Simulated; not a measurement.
# Work function of Be(0001) under Y

PBE in the unnamed code; the work function is that of the covered face.

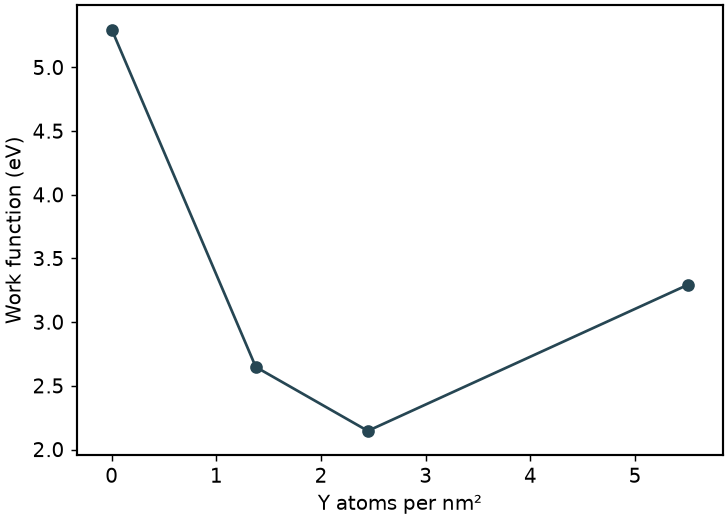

The clean face has 5.30 eV. With Y the work function falls to 2.15 eV at 2.4 per nm², and then rises again to 3.29 eV. Y was placed in fcc hollows in every run. Whether layers this dense form on the real surface, or with other sites, isn't tested.

Values given without a source come from calculations.

Wall times in the study that this comes from, which may hold more runs than are used here (unnamed code, PBE, cutoff 420 eV), all on 4 threads of Arm Neoverse N1, shared host:

| run | formula | atoms | k-mesh | wall time |
| --- | --- | --- | --- | --- |
| relaxation of atoms | Be | 4 | 15×15×1 | 9.8 s |
| relaxation of atoms | YBe64 | 65 | 4×4×1 | 27 min |
| relaxation of atoms | YBe36 | 37 | 5×5×1 | 13 min |
| relaxation of atoms and DOS | YBe16 | 17 | 8×8×1 | 4.9 min |
